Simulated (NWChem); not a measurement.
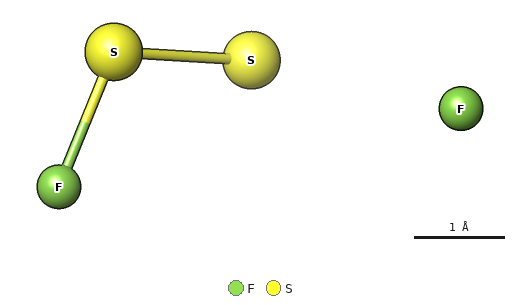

Fig. 1: The structure (ball-and-stick view, seen at a tilt). Sticks are drawn by distance; a stretched bond gets none, so the picture shows separate pieces. Bond lengths as drawn: F–S 1.63 Å and S–S 1.89 Å.

Run report: S2F2, single-point calculation

S2F2 (Difluorodisulfane), computed with SVWN5/6-311+G**, RKS (NWChem 7.3.0).

A bond length was changed on purpose from its optimised value. The run did not end well.

## The input
```
start f2s2
title "F2S2"
memory 2200 mb

geometry units angstroms noautosym nocenter noautoz
  F     -1.912886    -0.190786    -1.920308
  S     -0.596806     0.773294    -1.931088
  S      0.915854    -0.267246    -1.483438
  F      1.206410    -0.287820     1.438680
end

basis "ao basis" spherical bse
  * library 6-311+G**
end

dft
  xc slater vwn_5
  grid fine
  convergence energy 1e-08
  maxiter 100
  mulliken
  print low
end

task dft energy
```

Launch command:
```bash
nwchem f2s2.nw > f2s2.out
```

## Output
```
Northwest Computational Chemistry Package (NWChem) 7.3.0
             --------------------------------------------------------

           Job information
           ---------------

    nwchem branch   = 7.3.0
    use scalapack   = T
    input           = f2s2.nw
    prefix          = f2s2.
    data base       = ./f2s2.db
    status          = startup
    nproc           =        1

           Memory information
           ------------------

    heap     =     72089598 doubles =      550.0 Mbytes
    stack    =     72089595 doubles =      550.0 Mbytes
    global   =    144179200 doubles =     1100.0 Mbytes (distinct from heap & stack)
    total    =    288358393 doubles =     2200.0 Mbytes
    verify   = yes
    hardfail = no

           Directory information
           ---------------------

  0 permanent = .
  0 scratch   = .

                                NWChem Input Module
                                -------------------

                                       F2S2
                                       ----

 Scaling coordinates for geometry "geometry" by  1.889725989
 (inverse scale =  0.529177249)

                             Geometry "geometry" -> ""
                             -------------------------

 Output coordinates in angstroms (scale by  1.889725989 to convert to a.u.)

  No.       Tag          Charge          X              Y              Z
 ---- ---------------- ---------- -------------- -------------- --------------
    1 F                    9.0000    -1.91288600    -0.19078600    -1.92030800
    2 S                   16.0000    -0.59680600     0.77329400    -1.93108800
    3 S                   16.0000     0.91585400    -0.26724600    -1.48343800
    4 F                    9.0000     1.20641000    -0.28782000     1.43868000

      Atomic Mass
      -----------

      F                 18.998400
      S                 31.972070

 Effective nuclear repulsion energy (a.u.)     199.5153478445

            Nuclear Dipole moment (a.u.)
            ----------------------------
        X                 Y               Z
 ---------------- ---------------- ----------------
    -2.3688017623     7.1607651447  -111.4316008700

            XYZ format geometry
            -------------------
     4
 geometry
 F                    -1.91288600    -0.19078600    -1.92030800
 S                    -0.59680600     0.77329400    -1.93108800
 S                     0.91585400    -0.26724600    -1.48343800
 F                     1.20641000    -0.28782000     1.43868000

 ==============================================================================
                                internuclear distances
 ------------------------------------------------------------------------------
       center one      |      center two      | atomic units |  angstroms
 ------------------------------------------------------------------------------
    2 S                |   1 F                |     3.08300  |     1.63145
    3 S                |   2 S                |     3.57116  |     1.88978
 ------------------------------------------------------------------------------
                         number of included internuclear distances:          2
 ==============================================================================

 ==============================================================================
                                 internuclear angles
 ------------------------------------------------------------------------------
        center 1       |       center 2       |       center 3       |  degrees
 ------------------------------------------------------------------------------
    1 F                |   2 S                |   3 S                |   108.59
 ------------------------------------------------------------------------------
                            number of included internuclear angles:          1
 ==============================================================================

 Summary of "ao basis" -> "" (spherical)
 ------------------------------------------------------------------------------
       Tag                 Description            Shells   Functions and Types
 ---------------- ------------------------------  ------  ---------------------
 *                         6-311+G**                  on all atoms

                                 NWChem DFT Module
                                 -----------------

                                       F2S2

                      Basis "ao basis" -> "ao basis" (spherical)
                      -----
  [basis functions not shown]

 Summary of "ao basis" -> "ao basis" (spherical)
 ------------------------------------------------------------------------------
       Tag                 Description            Shells   Functions and Types
 ---------------- ------------------------------  ------  ---------------------
 F                         6-311+G**                10       22   5s4p1d
 S                         6-311+G**                14       30   7s6p1d

  Caching 1-el integrals
   Time after variat. SCF:      0.3

     ---------------------------------------------
      Total Density - Mulliken Population Analysis
     ---------------------------------------------

    Atom       Charge   Shell Charges
 -----------   ------   -------------------------------------------------------
    1 F    9     9.33   1.08  0.92  1.17  1.10  2.47  0.89  1.82 -0.14  0.01  0.00
    2 S   16    14.87   0.78  1.19  0.95  1.04  1.08  0.92  1.82  4.07  0.67  1.77  0.45  0.04 -0.00  0.10
    3 S   16    15.84   0.78  1.19  0.95  1.04  1.11  0.89  1.84  4.06  0.86  2.41  0.81 -0.06 -0.08  0.03
    4 F    9     9.97   1.08  0.92  1.27  1.14  2.64  0.89  1.94 -0.04  0.12  0.00
   Time prior to 1st pass:      0.3

           Memory utilization after 1st SCF pass:
           Heap Space remaining (MW):       37.20            37203518
          Stack Space remaining (MW):       72.09            72088884

   convergence    iter        energy       DeltaE   RMS-Dens  Diis-err    time
 ---------------- ----- ----------------- --------- --------- ---------  ------
 d= 0,ls=0.0,diis     1   -991.6255987347 -1.19D+03  6.99D-02  7.92D+00     0.9
 d= 0,ls=0.0,diis     2   -977.9604680442  1.37D+01  6.92D-02  3.01D+01     1.4
 d= 0,ls=0.0,diis     3   -990.6773471997 -1.27D+01  1.09D-02  1.44D+01     2.0
 d= 0,ls=0.0,diis     4   -991.3470245606 -6.70D-01  1.60D-02  6.52D+00     2.5
 d= 0,ls=0.0,diis     5   -990.7223259587  6.25D-01  1.97D-02  1.10D+01     3.0
 d= 0,ls=0.0,diis     6   -991.8460758347 -1.12D+00  2.19D-02  1.38D+00     3.6
 d= 0,ls=0.5,diis     7   -990.9605705681  8.86D-01  2.77D-03  4.28D+00     4.1
 d= 0,ls=0.5,diis     8   -991.1259824913 -1.65D-01  3.49D-03  2.66D+00     4.7
 d= 0,ls=0.5,diis     9   -991.2771883209 -1.51D-01  3.28D-03  1.47D+00     5.2
 d= 0,ls=0.5,diis    10   -991.4227544591 -1.46D-01  1.01D-02  1.11D+00     5.8
 d= 0,ls=0.5,diis    11   -991.9049757434 -4.82D-01  7.09D-03  2.55D-01     6.3
 d= 0,ls=0.5,diis    12   -991.8092300028  9.57D-02  4.51D-03  1.97D+00     6.8
 d= 0,ls=0.5,diis    13   -991.6548707043  1.54D-01  2.84D-03  3.23D+00     7.4
 d= 0,ls=0.5,diis    14   -991.5932702608  6.16D-02  1.99D-03  3.66D+00     7.9
 d= 0,ls=0.5,diis    15   -991.6436669338 -5.04D-02  1.55D-03  3.06D+00     8.5
  Resetting Diis
 d= 0,ls=0.5,diis    16   -991.6770567362 -3.34D-02  1.27D-03  2.76D+00     9.0
 d= 0,ls=0.5,diis    17   -991.6792294616 -2.17D-03  4.26D-02  2.82D+00     9.6
 d= 0,ls=0.5,diis    18   -985.4907351437  6.19D+00  1.10D-02  3.34D+01    10.1
 d= 0,ls=0.5,diis    19   -986.4514109139 -9.61D-01  8.53D-03  2.45D+01    10.7
 d= 0,ls=0.5,diis    20   -987.5635684355 -1.11D+00  7.44D-03  2.11D+01    11.2
 d= 0,ls=0.5,diis    21   -988.8469759210 -1.28D+00  8.84D-03  2.08D+01    11.8
 d= 0,ls=0.5,diis    22   -989.9076490081 -1.06D+00  7.51D-03  1.79D+01    12.3
 d= 0,ls=0.5,diis    23   -990.5972566087 -6.90D-01  6.29D-03  1.32D+01    12.9
 d= 0,ls=0.5,diis    24   -991.0091994799 -4.12D-01  4.90D-03  9.77D+00    13.4
 d= 0,ls=0.5,diis    25   -991.2416982453 -2.32D-01  3.48D-03  7.64D+00    14.0
 d= 0,ls=0.5,diis    26   -991.3598615311 -1.18D-01  6.32D-03  6.49D+00    14.6
 d= 0,ls=0.5,diis    27   -991.7373692436 -3.78D-01  6.30D-03  2.67D+00    15.1
 d= 0,ls=0.5,diis    28   -991.9940982048 -2.57D-01  3.84D-03  2.80D-01    15.7
 d= 0,ls=0.5,diis    29   -992.0404413256 -4.63D-02  1.85D-03  1.96D-02    16.2
 d= 0,ls=0.5,diis    30   -992.0453712795 -4.93D-03  1.13D-03  1.81D-02    16.8
 d= 0,ls=0.5,diis    31   -992.0476663515 -2.30D-03  7.66D-04  1.12D-02    17.3
 d= 0,ls=0.5,diis    32   -992.0492456953 -1.58D-03  5.92D-04  4.82D-03    17.9
 d= 0,ls=0.5,diis    33   -992.0499976455 -7.52D-04  4.68D-04  4.30D-03    18.4
 d= 0,ls=0.5,diis    34   -992.0506949420 -6.97D-04  3.83D-04  2.22D-03    19.0
 d= 0,ls=0.5,diis    35   -992.0511660517 -4.71D-04  3.17D-04  1.20D-03    19.6
 d= 0,ls=0.5,diis    36   -992.0514498812 -2.84D-04  2.66D-04  9.38D-04    20.1
 d= 0,ls=0.5,diis    37   -992.0516348942 -1.85D-04  2.24D-04  9.04D-04    20.7
 d= 0,ls=0.5,diis    38   -992.0517776546 -1.43D-04  1.90D-04  8.03D-04    21.2
 d= 0,ls=0.5,diis    39   -992.0518840264 -1.06D-04  1.61D-04  7.11D-04    21.8
 d= 0,ls=0.5,diis    40   -992.0519714174 -8.74D-05  1.37D-04  5.85D-04    22.3
 d= 0,ls=0.5,diis    41   -992.0520448957 -7.35D-05  1.18D-04  4.33D-04    22.9
 d= 0,ls=0.5,diis    42   -992.0521051321 -6.02D-05  1.01D-04  3.02D-04    23.4
 d= 0,ls=0.5,diis    43   -992.0521451500 -4.00D-05  8.65D-05  2.45D-04    24.0
 d= 0,ls=0.5,diis    44   -992.0521747830 -2.96D-05  7.47D-05  2.05D-04    24.5
 d= 0,ls=0.5,diis    45   -992.0521986866 -2.39D-05  6.42D-05  1.69D-04    25.1
 d= 0,ls=0.5,diis    46   -992.0522118397 -1.32D-05  5.50D-05  1.82D-04    25.7
 d= 0,ls=0.5,diis    47   -992.0522241919 -1.24D-05  4.92D-05  1.74D-04    26.2
 d= 0,ls=0.5,diis    48   -992.0522380302 -1.38D-05  4.39D-05  1.42D-04    26.8
 d= 0,ls=0.5,diis    49   -992.0522503213 -1.23D-05  3.81D-05  1.12D-04    27.3
 d= 0,ls=0.5,diis    50   -992.0522608410 -1.05D-05  3.36D-05  8.53D-05    27.9
 d= 0,ls=0.5,diis    51   -992.0522689630 -8.12D-06  3.01D-05  6.74D-05    28.4
 d= 0,ls=0.5,diis    52   -992.0522759028 -6.94D-06  2.67D-05  5.27D-05    29.0
 d= 0,ls=0.5,diis    53   -992.0522814293 -5.53D-06  2.46D-05  4.30D-05    29.5
 d= 0,ls=0.5,diis    54   -992.0522855847 -4.16D-06  2.27D-05  4.01D-05    30.1
 d= 0,ls=0.5,diis    55   -992.0522888629 -3.28D-06  1.88D-05  4.00D-05    30.7
 d= 0,ls=0.5,diis    56   -992.0522907493 -1.89D-06  1.90D-05  4.61D-05    31.2
 d= 0,ls=0.5,diis    57   -992.0522938172 -3.07D-06  1.66D-05  4.06D-05    31.8
 d= 0,ls=0.5,diis    58   -992.0522961240 -2.31D-06  1.53D-05  3.96D-05    32.3
 d= 0,ls=0.5,diis    59   -992.0522989358 -2.81D-06  1.49D-05  3.35D-05    32.9
 d= 0,ls=0.5,diis    60   -992.0523016533 -2.72D-06  1.27D-05  2.70D-05    33.4
 d= 0,ls=0.5,diis    61   -992.0523039067 -2.25D-06  1.21D-05  2.22D-05    34.0
 d= 0,ls=0.5,diis    62   -992.0523058596 -1.95D-06  1.17D-05  1.83D-05    34.5
 d= 0,ls=0.5,diis    63   -992.0523074710 -1.61D-06  1.07D-05  1.63D-05    35.1
 d= 0,ls=0.5,diis    64   -992.0523088621 -1.39D-06  9.89D-06  1.54D-05    35.6
 d= 0,ls=0.5,diis    65   -992.0523098556 -9.94D-07  8.61D-06  1.62D-05    36.2
 d= 0,ls=0.5,diis    66   -992.0523106578 -8.02D-07  1.03D-05  1.74D-05    36.8
 d= 0,ls=0.5,diis    67   -992.0523110979 -4.40D-07  8.62D-06  2.06D-05    37.3
 d= 0,ls=0.5,diis    68   -992.0523113720 -2.74D-07  8.61D-06  2.47D-05    37.9
 d= 0,ls=0.5,diis    69   -992.0523117354 -3.63D-07  8.87D-06  2.76D-05    38.4
 d= 0,ls=0.5,diis    70   -992.0523119560 -2.21D-07  7.57D-06  3.11D-05    39.0
 d= 0,ls=0.5,diis    71   -992.0523121786 -2.23D-07  8.26D-06  3.45D-05    39.5
 d= 0,ls=0.5,diis    72   -992.0523129500 -7.71D-07  1.53D-05  3.35D-05    40.1
 d= 0,ls=0.5,diis    73   -992.0523153593 -2.41D-06  1.82D-05  2.34D-05    40.6
 d= 0,ls=0.5,diis    74   -992.0523178264 -2.47D-06  1.10D-05  1.74D-05    41.2
 d= 0,ls=0.5,diis    75   -992.0523193101 -1.48D-06  1.22D-05  1.16D-05    41.8
 d= 0,ls=0.5,diis    76   -992.0523208721 -1.56D-06  8.15D-06  6.99D-06    42.3
 d= 0,ls=0.5,diis    77   -992.0523216168 -7.45D-07  6.74D-06  5.88D-06    42.9
 d= 0,ls=0.5,diis    78   -992.0523221987 -5.82D-07  7.29D-06  4.64D-06    43.4
 d= 0,ls=0.5,diis    79   -992.0523228763 -6.78D-07  9.04D-06  2.54D-06    44.0
 d= 0,ls=0.5,diis    80   -992.0523236022 -7.26D-07  9.13D-06  1.07D-06    44.5
 d= 0,ls=0.5,diis    81   -992.0523242287 -6.27D-07  8.28D-06  7.79D-07    45.1
 d= 0,ls=0.5,diis    82   -992.0523247116 -4.83D-07  6.86D-06  9.73D-07    45.6
 d= 0,ls=0.5,diis    83   -992.0523250370 -3.25D-07  5.98D-06  1.52D-06    46.2
 d= 0,ls=0.5,diis    84   -992.0523251876 -1.51D-07  5.46D-06  2.74D-06    46.7
 d= 0,ls=0.5,diis    85   -992.0523252956 -1.08D-07  5.09D-06  3.85D-06    47.3
 d= 0,ls=0.5,diis    86   -992.0523254032 -1.08D-07  5.54D-06  4.78D-06    47.9
 d= 0,ls=0.5,diis    87   -992.0523255680 -1.65D-07  6.67D-06  5.27D-06    48.4
 d= 0,ls=0.5,diis    88   -992.0523258385 -2.71D-07  6.89D-06  5.35D-06    49.0
 d= 0,ls=0.5,diis    89   -992.0523261812 -3.43D-07  6.65D-06  5.15D-06    49.5
 d= 0,ls=0.5,diis    90   -992.0523265622 -3.81D-07  5.31D-06  4.52D-06    50.1
 d= 0,ls=0.5,diis    91   -992.0523269664 -4.04D-07  4.95D-06  3.18D-06    50.6
 d= 0,ls=0.5,diis    92   -992.0523273316 -3.65D-07  4.33D-06  1.86D-06    51.2
 d= 0,ls=0.5,diis    93   -992.0523275691 -2.38D-07  4.07D-06  1.27D-06    51.7
 d= 0,ls=0.5,diis    94   -992.0523277485 -1.79D-07  4.00D-06  9.00D-07    52.3
 d= 0,ls=0.5,diis    95   -992.0523279183 -1.70D-07  4.19D-06  5.69D-07    52.9
 d= 0,ls=0.5,diis    96   -992.0523280857 -1.67D-07  4.13D-06  3.74D-07    53.4
 d= 0,ls=0.5,diis    97   -992.0523282399 -1.54D-07  3.27D-06  3.02D-07    54.0
 d= 0,ls=0.5,diis    98   -992.0523283398 -9.99D-08  2.92D-06  4.43D-07    54.5
 d= 0,ls=0.5,diis    99   -992.0523284222 -8.24D-08  3.53D-06  5.45D-07    55.1
 d= 0,ls=0.5,diis   100   -992.0523285226 -1.00D-07  2.94D-06  4.84D-07    55.6

      Calculation failed to converge
      ------------------------------

         Total DFT energy =     -992.052328578797
      One electron energy =    -1773.632841532279
           Coulomb energy =      650.099938263025
    Exchange-Corr. energy =      -68.034773154086
 Nuclear repulsion energy =      199.515347844543

 Numeric. integr. density =       50.000000439969

     Total iterative time =     55.9s

     ---------------------------------------------
      Total Density - Mulliken Population Analysis
     ---------------------------------------------

    Atom       Charge   Shell Charges
 -----------   ------   -------------------------------------------------------
    1 F    9     9.10   1.07  0.93  1.18  1.09  2.27  0.92  1.74 -0.14  0.04  0.00
    2 S   16    15.70   0.77  1.20  0.92  1.07  1.21  0.85  1.86  4.01  1.00  2.22  0.41  0.04 -0.01  0.17
    3 S   16    15.78   0.77  1.20  0.92  1.07  1.20  0.84  1.86  4.00  1.02  2.34  0.62 -0.07 -0.06  0.06
    4 F    9     9.42   1.07  0.93  1.17  1.09  2.21  0.90  1.75 -0.00  0.30  0.00

     -------------------------------------------
      Total Density - Lowdin Population Analysis
     -------------------------------------------

    Atom       Charge   Shell Charges
 -----------   ------   -------------------------------------------------------
    1 F    9     9.43   1.02  0.96  1.19  1.02  2.27  0.74  1.66  0.17  0.41  0.01
    2 S   16    15.36   0.89  1.09  0.95  1.03  0.91  0.57  2.09  3.61  1.21  1.98  0.57  0.12  0.13  0.21
    3 S   16    15.74   0.89  1.09  0.95  1.04  0.96  0.68  2.09  3.61  1.24  2.15  0.69  0.12  0.15  0.07
    4 F    9     9.46   1.02  0.96  1.18  1.01  2.19  0.80  1.62  0.18  0.49  0.00
 ------------------------------------------------------------------------
 dft energy failed                                                                                  0
 ------------------------------------------------------------------------
 ------------------------------------------------------------------------
  current input line :
    25: task dft energy
 ------------------------------------------------------------------------
 ------------------------------------------------------------------------
 This type of error is most commonly associated with calculations not reaching convergence criteria
 ------------------------------------------------------------------------

0:dft energy failed:Received an Error in Communication
  Errorcode: -1
```

## Outcome

```json
{"quantity": "outcome", "value": "not converged"}
{"quantity": "hardware", "value": "1 thread of Intel Xeon (Granite Rapids), 12 GiB of memory available, shared host"}
{"quantity": "wall time", "value": "57 s"}
{"quantity": "peak memory", "value": "0.12 GiB"}
```

## Diagnosis

The run did not converge. Its last values are not results. Notes on the run: dft energy failed.
